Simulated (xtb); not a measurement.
# C3H5Al (SMILES [AlH2][CH]1C=C1): GFN0-xTB

Aim: the vertical singlet–triplet gap of C3H5Al at GFN0-xTB, from 2 runs. 

The calculation is run with xtb 6.7.1.

8 further runs of the same task are left out: 8 set aside as unsound or not needed.

## Step 1: Starting point

C3H5Al: 9 atoms, total charge 0, spin state singlet. As SMILES, `[AlH2][CH]1C=C1`. The shape comes from GFN2-xTB, which is rough for such elements, and wasn't checked as a minimum.

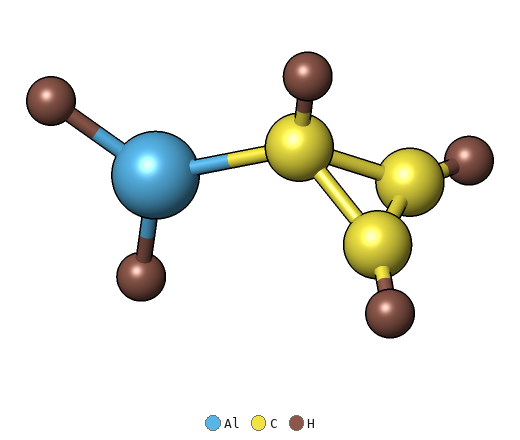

The structure, seen from a chosen angle (aluminium blue, carbon yellow, hydrogen brown).

## Step 2: Energy and gradient at GFN0-xTB

Contents of xcontrol:

```
$chrg 0
$spin 0
$end
```

Contents of mol.xyz:

```xyz
9

Al    -0.58011     1.38207    -0.78198
C      0.60192    -0.07312    -0.14768
C      0.04167    -1.46412     0.18941
C      0.34131    -0.74113     1.21426
H     -0.11912     2.52136    -1.72928
H     -2.06381     1.44728    -0.32737
H      1.66592    -0.08919    -0.44784
H     -0.30722    -2.37339    -0.23503
H      0.41944    -0.60976     2.26552
```

On the command line:

```bash
xtb mol.xyz --input xcontrol --json --grad --gfn0 > out.txt
```

What it wrote:

```text
* xtb version 6.7.1
[...]
[WARNING] Please study the warnings concerning your input carefully
-1- prog_main_parseArguments: The use of '--gfn0' is discouraged, please use '--gfn 0' next time
########################################################################
[...]
          :  # basis functions                  32          :
[...]
          :  # electrons                        20          :
[...]
 Zeroth order Hamiltonian       ...        0 min,  0.000 sec ( 15.503%)
[...]
         ::                     SUMMARY                     ::
         :::::::::::::::::::::::::::::::::::::::::::::::::::::
         :: total energy             -10.373827764322 Eh    ::
         :: gradient norm              0.035665506272 Eh/a0 ::
         :: HOMO-LUMO gap              4.103890561475 eV    ::
         ::.................................................::
         :: H0 energy                -10.505867692378 Eh    ::
         :: repulsion energy           0.167366646795 Eh    ::
         :: electrostat energy        -0.033468460303 Eh    ::
         :: -> Gsolv                   0.000000000000 Eh    ::
         ::    -> Gsasa                0.000000000000 Eh    ::
         ::    -> Gshift               0.000000000000 Eh    ::
         :: dispersion energy         -0.001858258436 Eh    ::
         :: short-range corr.          0.000000000000 Eh    ::
         :: add. restraining           0.000000000000 Eh    ::
         :: total charge               0.000000000000 e     ::
         :::::::::::::::::::::::::::::::::::::::::::::::::::::
[...]
        10        2.0000           -0.4032608             -10.9733 (HOMO)
        11                         -0.2524455              -6.8694 (LUMO)
[...]
     #   Z          covCN         q      C6AA      α(0)
     1  13 Al       2.614     0.277   141.156    23.194
     2   6 C        3.708    -0.144    26.176     7.398
     3   6 C        2.889    -0.143    33.377     9.442
     4   6 C        2.890    -0.144    33.408     9.446
     5   1 H        0.880    -0.067     4.564     3.344
     6   1 H        0.880    -0.058     4.300     3.246
     7   1 H        0.922     0.082     1.956     2.187
     8   1 H        0.927     0.098     1.800     2.098
     9   1 H        0.927     0.098     1.800     2.098
[...]
     #   Z sym  total        # sym  WBO       # sym  WBO       # sym  WBO
 ---------------------------------------------------------------------------
     1  13 Al   2.897 --     2 C    0.980     6 H    0.885     5 H    0.883
     2   6 C    3.758 --     1 Al   0.980     7 H    0.949     3 C    0.889
                             4 C    0.887
     3   6 C    3.964 --     4 C    2.037     8 H    0.968     2 C    0.889
     4   6 C    3.964 --     3 C    2.037     9 H    0.968     2 C    0.887
     5   1 H    0.902 --     1 Al   0.883
     6   1 H    0.901 --     1 Al   0.885
     7   1 H    1.006 --     2 C    0.949
     8   1 H    0.990 --     3 C    0.968
     9   1 H    0.990 --     4 C    0.968
 ---------------------------------------------------------------------------
[...]
          | TOTAL ENERGY              -10.373827764322 Eh   |
          | GRADIENT NORM               0.035665506272 Eh/α |
          | HOMO-LUMO GAP               4.103890561475 eV   |
           -------------------------------------------------
[...]
```

Standard error:

```text
normal termination of xtb
```

Wall time 0.03 s (1 thread of Intel Xeon Platinum 8375C at 2.90GHz (Ice Lake), shared host).

## Step 3: The triplet, same level

Edit mol.xyz of step 2 so:

```diff
@@ -1,3 +1,3 @@
 9
-
+C3H5Al
 Al    -0.58011     1.38207    -0.78198
```

On the command line:

```bash
xtb mol.xyz --gfn 0 --json --grad --uhf 2 -P 1 > out.txt 2> xtb.err
```

What it wrote:

```text
* xtb version 6.7.1
[...]
          :  # basis functions                  32          :
[...]
          :  # electrons                        20          :
[...]
 Zeroth order Hamiltonian       ...        0 min,  0.000 sec ( 10.920%)
[...]
         ::                     SUMMARY                     ::
         :::::::::::::::::::::::::::::::::::::::::::::::::::::
         :: total energy             -10.223301216223 Eh    ::
         :: gradient norm              0.231191283214 Eh/a0 ::
         :: HOMO-LUMO gap              0.093454995840 eV    ::
         ::.................................................::
         :: H0 energy                -10.355341144279 Eh    ::
         :: repulsion energy           0.167366646795 Eh    ::
         :: electrostat energy        -0.033468460303 Eh    ::
         :: -> Gsolv                   0.000000000000 Eh    ::
         ::    -> Gsasa                0.000000000000 Eh    ::
         ::    -> Gshift               0.000000000000 Eh    ::
         :: dispersion energy         -0.001858258436 Eh    ::
         :: short-range corr.          0.000000000000 Eh    ::
         :: add. restraining           0.000000000000 Eh    ::
         :: total charge               0.000000000000 e     ::
         :::::::::::::::::::::::::::::::::::::::::::::::::::::
[...]
        11        0.8591           -0.2524455              -6.8694 (HOMO)
        12        0.1409           -0.2490111              -6.7759 (LUMO)
[...]
     #   Z          covCN         q      C6AA      α(0)
     1  13 Al       2.614     0.277   141.156    23.194
     2   6 C        3.708    -0.144    26.176     7.398
     3   6 C        2.889    -0.143    33.377     9.442
     4   6 C        2.890    -0.144    33.408     9.446
     5   1 H        0.880    -0.067     4.564     3.344
     6   1 H        0.880    -0.058     4.300     3.246
     7   1 H        0.922     0.082     1.956     2.187
     8   1 H        0.927     0.098     1.800     2.098
     9   1 H        0.927     0.098     1.800     2.098
[...]
     #   Z sym  total        # sym  WBO       # sym  WBO       # sym  WBO
 ---------------------------------------------------------------------------
     1  13 Al   2.761 --     5 H    0.888     6 H    0.886     2 C    0.682
                             4 C    0.128     3 C    0.117
     2   6 C    3.745 --     3 C    1.062     4 C    1.060     7 H    0.904
                             1 Al   0.682
     3   6 C    3.398 --     4 C    1.223     2 C    1.062     8 H    0.968
                             1 Al   0.117
     4   6 C    3.407 --     3 C    1.223     2 C    1.060     9 H    0.968
                             1 Al   0.128
     5   1 H    0.897 --     1 Al   0.888
     6   1 H    0.894 --     1 Al   0.886
     7   1 H    0.992 --     2 C    0.904
     8   1 H    0.990 --     3 C    0.968
     9   1 H    0.990 --     4 C    0.968
[...]
          | TOTAL ENERGY              -10.223301216223 Eh   |
          | GRADIENT NORM               0.231191283214 Eh/α |
          | HOMO-LUMO GAP               0.093454995840 eV   |
           -------------------------------------------------
[...]
```

Standard error:

```text
normal termination of xtb
```

It took 0.03 s on 1 thread of Intel Xeon Platinum 8375C at 2.90GHz (Ice Lake), shared host.

## Step 4: Outcome

Level: GFN0-xTB.

| quantity | value |
| --- | --- |
| singlet: total energy | -10.37383 Eh |
| singlet: dipole moment | 2.84 D |
| singlet: HOMO energy | -10.97 eV |
| singlet: LUMO energy | -6.87 eV |
| singlet: HOMO–LUMO gap | 4.10 eV |
| singlet: dispersion energy | -4.88 kJ/mol |
| singlet: largest force on an atom | 1.038 eV/Å |
| singlet: mean polarisability (D4 model) | 62.5 bohr³ |
| triplet: total energy | -10.22330 Eh |
| triplet: dipole moment | 2.12 D |
| triplet: HOMO energy (partly filled) | -6.87 eV |
| triplet: LUMO energy | -6.78 eV |
| triplet: dispersion energy | -4.88 kJ/mol |
| triplet: largest force on an atom | 8.087 eV/Å |
| triplet: mean polarisability (D4 model) | 62.5 bohr³ |
| vertical energy of the triplet above the singlet | 4.096 eV |

In words: The method runs without spin polarisation, so open shells lack the exchange term that lowers high spin: such gaps come out too high and can have the wrong sign. The largest force (singlet) is 1.04 eV/Å: the shape isn't a stationary point for this species at this level. At this shape the triplet lies 4.10 eV (395 kJ/mol) above the singlet.
